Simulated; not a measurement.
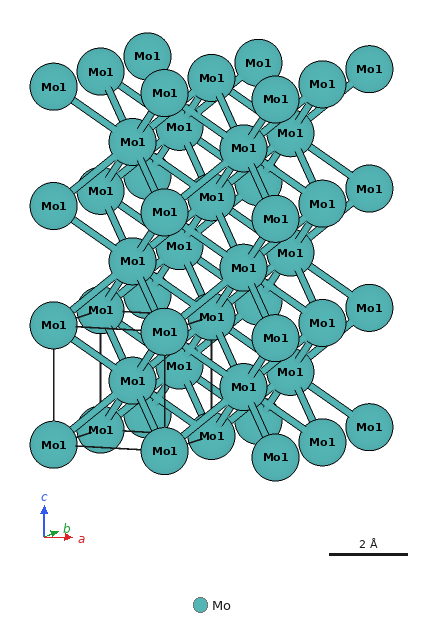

Figure 1. The input geometry (ball-and-stick view of the cell 2 times as large as that of the calculation, set on its symmetry axes, repeated 2 × 2 × 3, seen slightly off an axis; atoms are numbered from 1 in the order of the input). Near neighbours in the crystal (not all of them lie inside the picture): Mo has 8 Mo at 2.69 Å.

# Mo: single-point calculation

The run: single-point calculation of Mo (1 atom in the cell). Method and program: DFT, LDA, all-electron LAPW, scalar-relativistic, no spin polarisation.

Figures and captions count atoms from 1; the log counts them from 0 in places.

### What the program printed
```
LAPW: plane waves up to 8.516 Å⁻¹, error target 5.0e-4 eV per atom; small_component_spin mean_spin; Mo in spheres of 1.347 Å, 30 of its electrons in bands, Dirac shells [] (how accurate: hamiltonian.pseudopotentials.lapw.basis_error, Limitations)
Engine: dft, x86_64-unknown-linux-gnu
Pseudopotentials: kind: all_electron
Pseudopotential: Mo, LAPW, valence charge 30, lapw/all_electron/scalar/gaussian/Mo, Koelling and Harmon's equation, gaussian nucleus
Functional definition: SPW92
  exchange = slater_x
  correlation = pw_c
Crystal: 1 atoms, lattice volume = 15.064 Å³
Basis set: ecut = 276.32067695240306 eV, 141 PW (Γ), exchange–correlation at level 2
Bands: 19, of which v1, the nominal top of the filled ones, is band 15 counted from 1 (14 counted from 0)
Symmetry: 48 space group operations
Space group: Im-3m (ITA 229), of the structure as read, at distance tolerance 2.5e-5 Å
k-points: 364 of 12167
Non-local potential: Mo, projectors of the file, none
Initial density: superposition of atomic densities (chi_scale 0.1, normalization cell)
Initial wavefunctions: plane waves of lowest kinetic energy (no species holds an atomic orbital)
Functional: x = slater, c = lda
iter 1 solved again at ethr=8.60e-4 eV; its pass at ethr=1.00e-1 eV (dr2=2.58e-1 eV) is discarded
SCF iter   1: F=—  HF=-110065.467398 eV  |F-HF|=—  |Δ(HF+E_count)|=         —  Δρ=5.51e-2  dr2=2.59e-1  ethr=8.60e-4  ⟨swp⟩=2.4  Hψ=42528  notcnv=0
preconditioner: auto → Kerker (q_TF=auto, 3.060 Å⁻¹)  [metal: Δε(μ)=0.042 eV  Ē_g=8.952 eV  σ=0.050 eV  W_gap=0.20  n_scr=12 (ndim 8)  ℏωp=23.4 eV  f_vac=0.000  D(μ)=0.48/eV (n_scr^D=0)]
SCF iter   2: F=—  HF=-110064.852734 eV  |F-HF|=—  |Δ(HF+E_count)|=   6.15e-1  Δρ=2.24e-2  dr2=5.13e-2  ethr=8.60e-4  ⟨swp⟩=2.3  Hψ=21568  notcnv=0
SCF iter   3: F=—  HF=-110064.828121 eV  |F-HF|=—  |Δ(HF+E_count)|=         —  Δρ=1.27e-2  dr2=1.99e-2  ethr=1.71e-4  ⟨swp⟩=2.0  Hψ=20088  notcnv=0
the basis was enlarged: its passes take 796.9 KiB over the memory plan, 1 of 1 planned eigensolver slots
SCF iter   4: F=—  HF=-110064.826118 eV  |F-HF|=—  |Δ(HF+E_count)|=   2.00e-3  Δρ=4.96e-3  dr2=3.86e-3  ethr=6.64e-5  ⟨swp⟩=2.0  Hψ=19243  notcnv=0
iter 5 solved again at ethr=8.14e-7 eV; its pass at ethr=1.29e-5 eV (dr2=2.44e-4 eV) is discarded
SCF iter   5: F=—  HF=-110064.826503 eV  |F-HF|=—  |Δ(HF+E_count)|=   3.84e-4  Δρ=1.28e-3  dr2=2.44e-4  ethr=8.14e-7  ⟨swp⟩=2.0  Hψ=33997  notcnv=0
SCF iter   6: F=—  HF=-110064.826492 eV  |F-HF|=—  |Δ(HF+E_count)|=   1.06e-5  Δρ=2.87e-4  dr2=6.00e-6  ethr=8.13e-7  ⟨swp⟩=2.0  Hψ=20092  notcnv=0
SCF iter   7: F=-110064.826492 eV  HF=-110064.826492 eV  |F-HF|=2.47e-8  |Δ(HF+E_count)|=   5.39e-7  Δρ=2.02e-5  dr2=2.11e-8  ethr=2.00e-8  ⟨swp⟩=2.0  Hψ=20092  notcnv=0
SCF 1 converged in 7 iterations: F = -110064.826492 eV  dr2 = 2.11e-8
SCF converged after 7 iterations
Free energy (F): -110064.826492 eV
Harris-Foulkes:  -110064.826492 eV  (|F-HF|=2.47e-8)
Internal energy: -110064.822444 eV  (E = F + TS)
E sigma→0 (E₀):  -110064.824468 eV
Entropy (-TS):   -0.004048 eV (-4.048 meV/atom)
Fermi energy:    24.183404 eV
--- Per-component energies (eV) ---
  E_band       = -4053.576690
  E_kinetic    = 114027.795465
  E_xc         = -3257.168947
  E_electrostatic = -220835.448962  (all electrons and nuclei)
  E_smearing   = -0.004048  (= −TS)
  E_closure    = 0.000000  (closes the sum)
  E_atoms      = -110052.640327  (free atoms, spherical and without spin; not in F)
  Σ components = -110064.826492   (vs F -110064.826492, Δ=0.00e0)
  Basis errors (estimates in eV, not in F): energy 1.2e-4 per atom: plane waves 1.0e-4 (5.2e-5 summed), levels above the bands 2.9e-85, relativity 5.6e-9, radial functions 1.9e-5, core shells 2.5e-7; eigenvalues (radial functions only) 3.0e-6; not estimated: angular momenta, meshes, grids; target (lapw.basis_error) 5.0e-4; muffin-tin radii Mo 1.347 Å
--- Forces (eV/Å), atoms counted from 1 ---
  atom   1  Mo    -0.00000000    -0.00000000    -0.00000000
  max |Σ_I F_I| component: 1.38e-30 eV/Å
--- Stress (GPa, compression-positive) ---
        0.067981       0.000000       0.000000
        0.000000       0.067981      -0.000000
        0.000000      -0.000000       0.067981
  P = ⅓ Tr σ = 0.0680 GPa (0.680 kbar)
--- Band table (eV; the first three rows and the last of 364) ---
  k-point 0: bands = ["-351.0226", "-351.0226", "-351.0226", "-193.6025", "-193.6025", "-193.5717", "-193.5717", "-193.5717", "-36.9679", "-10.1828", "-10.1828", "-10.1828", "16.8143", "22.7324", "22.7324", "22.7324", "25.8737", "25.8737", "38.9371"]
  k-point 1: bands = ["-351.0226", "-351.0226", "-351.0226", "-193.6025", "-193.6025", "-193.5717", "-193.5717", "-193.5717", "-36.9623", "-10.2146", "-10.1926", "-10.1831", "16.9026", "22.6817", "22.7250", "22.8155", "25.7952", "25.8746", "39.0060"]
  k-point 2: bands = ["-351.0226", "-351.0226", "-351.0226", "-193.6025", "-193.6025", "-193.5717", "-193.5717", "-193.5717", "-36.9459", "-10.3070", "-10.2209", "-10.1839", "17.1591", "22.5366", "22.6949", "23.0625", "25.6002", "25.8794", "39.1906"]
  k-point 363: bands = ["-351.0226", "-351.0226", "-351.0226", "-193.6025", "-193.6025", "-193.5717", "-193.5717", "-193.5717", "-36.4439", "-11.2712", "-11.2654", "-11.2654", "18.4556", "18.4724", "28.2604", "28.2604", "28.3609", "33.3760", "33.6843"]
```

The run was set up as follows.

### Input file
```yaml
crystal:
  lattice:
    - [-1.5558264169, 1.5558264169, 1.5558264169]
    - [1.5558264169, -1.5558264169, 1.5558264169]
    - [1.5558264169, 1.5558264169, -1.5558264169]
  atoms:
    - { symbol: Mo, position: [0.0, 0.0, 0.0] }
kpoints:
  mp_grid: { grid: [23, 23, 23] }
scf:
  occupations: { method: fermi_dirac, width: 0.05 }
hamiltonian:
  xc: lda
  pseudopotentials: { kind: all_electron, lapw: { basis_error: 0.0005 } }
output:
  forces: true
  stress: true
  eigenvalues: true
```

Run as:
```bash
dft run input.yaml --threads 1 --pin off --max-ram 3072MiB --backend cpu --events-out ev --progress --plain --runs-dir out
```

### Results in brief

| quantity | value |
| --- | --- |
| outcome | converged |
| space group (tolerance 0.01 Å) | Im-3m (229) |
| electrons in bands (core shells apart) | 30 |
| free energy | −110064.8265 eV |
| Fermi energy | 24.183 eV |
| pressure | 0.07 GPa |
| largest force (length of the vector) | under 0.001 eV/Å |
| hardware | 1 thread of Intel Xeon (Granite Rapids), 128 GiB of memory available, shared host |
| wall time | 16 s |
| peak memory | 0.54 GiB |
